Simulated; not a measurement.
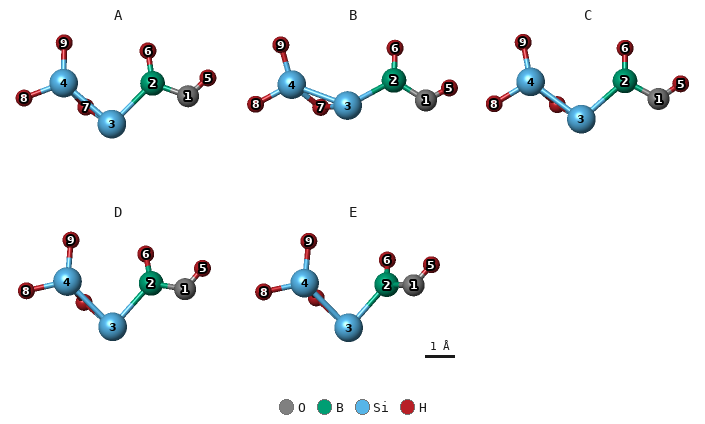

5 geometries from one relaxation of BSi2H5O, in shuffled order. A ball-and-stick model, seen face on.

The run was meant to prepare an end point of a later path (hydrogen shift) calculation, from a guessed geometry; whether the relaxed structure still is that end point isn't judged here.

These are results of RKS B3LYP-D4/def2-SVP, not measurements. (no spin polarisation; force threshold 0.02 eV/Å; at most 50 steps)

Order the frames from highest to lowest energy.

Answer. B, C, A, D, E. They are steps 0, 3, 5, 8, 16, at +2.054 eV, +0.307 eV, +0.191 eV, +0.066 eV relative to the last. H5 moves most after the best rigid fit: 1.16 Å. Largest moves by element: H 1.16 Å, Si 1.10 Å, O 0.82 Å, B 0.45 Å. Near-neighbour distances that change, for instance: Si3–H7 1.537 → 1.923 Å, Si4–H7 1.440 → 1.600 Å, B2–Si3 1.918 → 2.046 Å, Si3–Si4 2.201 → 2.255 Å. Bond angles that change, for instance: B2–Si3–Si4 124.0° → 86.3°, H7–Si4–H9 136.3° → 107.1°, Si3–Si4–H7 44.0° → 56.8°. Among other motions, groups turn about B2–Si3 by about 80°. After 16 geometry steps the energy has fallen by 2.054 eV. The largest force component goes from 3.7 to 0.0094 eV/Å. Cost: 12 s on 2 threads of AMD EPYC 9R45 96-Core Processor (Zen 5), with other jobs on the host, peak memory 0.19 GiB.
